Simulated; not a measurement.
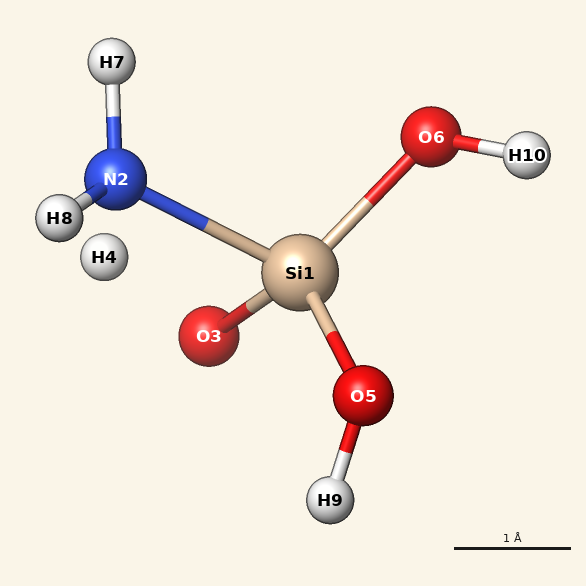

The picture comes from a calculation with the program.

Geometry: start.

Estimate the angles N2–Si1–O3, N2–Si1–O5, N2–Si1–O6, O3–Si1–O5, O3–Si1–O6, O5–Si1–O6, Si1–N2–H7, Si1–N2–H8, Si1–O5–H9, Si1–O6–H10.

```tsv
angle	degrees
N2–Si1–O3	86.5
N2–Si1–O5	112.4
N2–Si1–O6	107.7
O3–Si1–O5	119.4
O3–Si1–O6	121.7
O5–Si1–O6	106.8
Si1–N2–H7	117.3
Si1–N2–H8	119.1
Si1–O5–H9	113.9
Si1–O6–H10	116.1
```

Run time: the PBE0-D4/def2-SVP run behind this (10 atoms in its input) took 44 s on 4 threads of Arm Neoverse V2. The host was shared, and the program was a development build.
